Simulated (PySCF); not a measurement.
# Atomic calculation, with input and output: Xe²⁺

Xe²⁺, configuration 1s2 2s2 2p6 3s2 3p6 3d10 4s2 4p6 4d10 5s1 5p4 6s1, multiplicity 5. Computed at this level: unrestricted HF, aug-cc-pVTZ-DK3, spin-free X2C-1e, Gaussian nucleus (PySCF).

## Input
```python
from pyscf import gto, scf, dft, mp, cc
import basis_set_exchange as bse
mol = gto.M(atom="Xe 0 0 0", charge=2, spin=4, symmetry="D2h",
            basis=gto.basis.parse(bse.get_basis("aug-cc-pVTZ-DK3", elements=["Xe"], fmt="nwchem")),
            nucmod="G")
mf = scf.UHF(mol).sfx2c1e()
mf.irrep_nelec = {'Ag': (10, 8), 'B1g': (2, 2), 'B2g': (2, 2), 'B3g': (2, 2), 'B1u': (4, 3), 'B2u': (4, 4), 'B3u': (4, 3)}
mf.kernel()
```

The script is an equivalent of what the driver set up; the driver started from orbitals of its own, so the log can be shorter than this script's would be, and it computed the properties (radii, ⟨L²⟩, response) afterwards. It held the occupations shell by shell, which the script's counts by irreducible representation don't always enforce.

## The program's output (extracts)
```
damping factor = 0
level_shift factor = 0
DIIS = <class 'pyscf.scf.diis.CDIIS'>
diis_start_cycle = 1
diis_space = 10
diis_damp = 0
SCF conv_tol = 1e-09
SCF conv_tol_grad = None
number electrons alpha = 28  beta = 24
cycle= 1 E= -7441.01857567784  delta_E= -0.00473  |g|= 0.0196  |ddm|= 0.149
cycle= 2 E= -7441.01989233469  delta_E= -0.00132  |g|= 0.0129  |ddm|= 0.104
cycle= 3 E= -7441.02152384703  delta_E= -0.00163  |g|= 0.0144  |ddm|= 0.136
cycle= 4 E= -7441.01807965492  delta_E= 0.00344  |g|= 0.00925  |ddm|= 0.325
cycle= 5 E= -7441.01622651919  delta_E= 0.00185  |g|= 0.00722  |ddm|= 0.393
cycle= 6 E= -7441.01621807329  delta_E= 8.45e-06  |g|= 0.00793  |ddm|= 0.0127
cycle= 7 E= -7441.01625019908  delta_E= -3.21e-05  |g|= 0.00272  |ddm|= 0.13
cycle= 8 E= -7441.0162570924  delta_E= -6.89e-06  |g|= 0.000261  |ddm|= 0.0493
cycle= 9 E= -7441.01625719516  delta_E= -1.03e-07  |g|= 7.17e-05  |ddm|= 0.00787
cycle= 10 E= -7441.01625724092  delta_E= -4.58e-08  |g|= 8.73e-05  |ddm|= 0.000671
cycle= 11 E= -7441.01625715321  delta_E= 8.77e-08  |g|= 1.51e-05  |ddm|= 0.00195
cycle= 12 E= -7441.0162571523  delta_E= 9.19e-10  |g|= 8.92e-07  |ddm|= 0.000238
converged SCF energy = -7441.0162571523  <S^2> = 6.0032212  2S+1 = 5.0012883
```

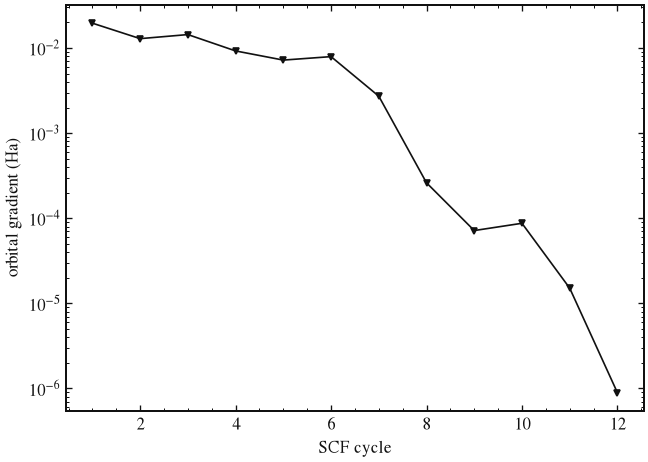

Fig. 1: Convergence: orbital gradient against the SCF cycle. The residual falls almost steadily, with no more than small rises or pauses. It goes from 0.020 to 8.9×10⁻⁷ in 12 steps.

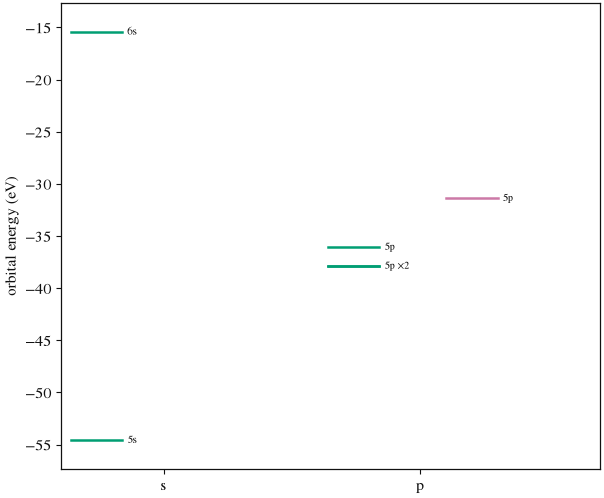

Fig. 2: Orbital energies of the mean field, from the top down to −54.6 eV, by angular momentum, α spin at the left of each column and β at the right; ×n counts the orbitals under one label. Empty levels that the record names by l alone aren't drawn. The highest filled orbital is 6s α at −15.4 eV, the lowest empty one s β at −34.5 eV.

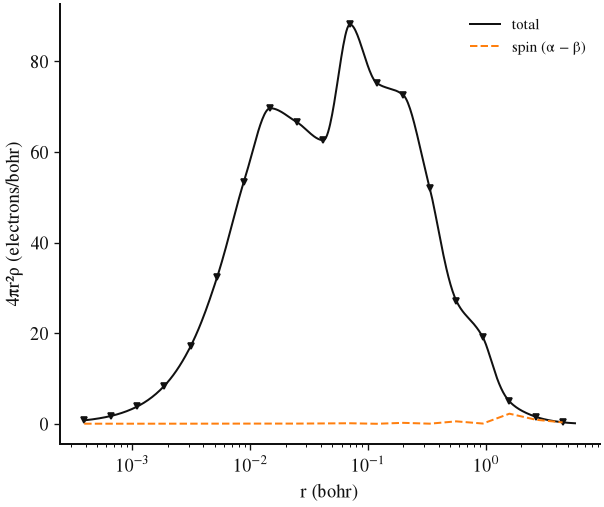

Fig. 3: Spherically averaged radial density 4πr²ρ of the mean field and its spin part; markers are the stored points, which are sparse, and the line is a monotone interpolation between them. The largest stored value is 88.1 electrons/bohr at r = 0.070 bohr. Root-mean-square radii of the shells: 4s 0.762, 4p 0.814, 4d 0.938, 5s 1.86, 5p 2.16, 6s 4.34 bohr.

## Summary

- outcome: converged
- total energy: −7441.0163 hartree
- ⟨S²⟩: 6.003
- ⟨L²⟩: 2.26
- SCF iterations: 12
- hardware: 1 CPU thread, shared host
- CPU time: 8.8 s (integrals apart)

## Remarks

The driver held the occupations shell by shell, and empty s levels lie below the filled 5p. Radii and densities are those of the two-component orbitals, without the picture-change correction, so the innermost s shells come out slightly too small (about 1 % for 1s near Z = 40, more for heavier atoms). This is not the ground configuration of the species. To bear in mind: unstable response matrix: no polarizability.
